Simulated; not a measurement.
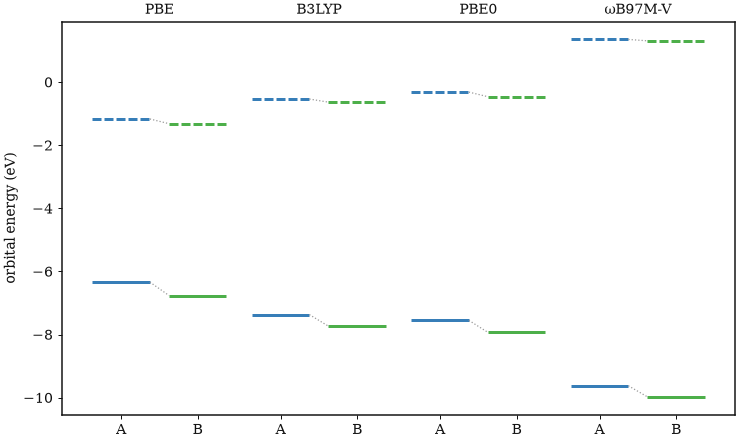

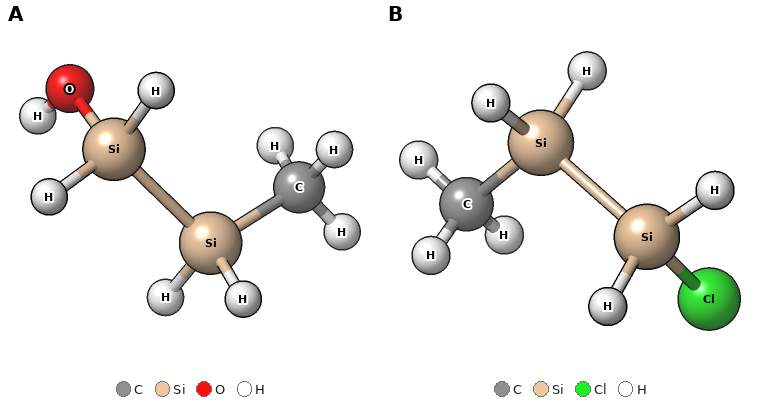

One change: A, CH₈OSi₂ (SMILES C[SiH2][SiH2]O), becomes B, CH₇ClSi₂ (SMILES C[SiH2][SiH2]Cl). OH on Si is replaced by Cl. HOMO (solid) and LUMO (dashed) computed in def2-TZVPP at PBE0-D4/def2-TZVP geometries, both minima by their frequencies, gas phase. Empty levels above zero depend strongly on the basis.

**What does the change do to HOMO and LUMO?**

PBE: the HOMO falls by 0.43 eV, the LUMO falls by 0.15 eV, and the separation goes from 5.17 to 5.45 eV. B3LYP: the HOMO falls by 0.37 eV, the LUMO falls by 0.10 eV, and the separation goes from 6.83 to 7.10 eV. PBE0: the HOMO falls by 0.38 eV, the LUMO falls by 0.15 eV, and the separation goes from 7.23 to 7.47 eV. ωB97M-V: the HOMO falls by 0.35 eV, the LUMO falls by 0.04 eV, and the separation goes from 10.97 to 11.28 eV.

**Do the functionals agree on the effect?**

They agree on the direction for both levels; the HOMO shift lies between −0.43 and −0.35 eV and the LUMO shift between −0.15 and −0.04 eV, while the separations themselves differ by up to 5.8 eV between functionals.

Caveats: one conformer of each flexible molecule.
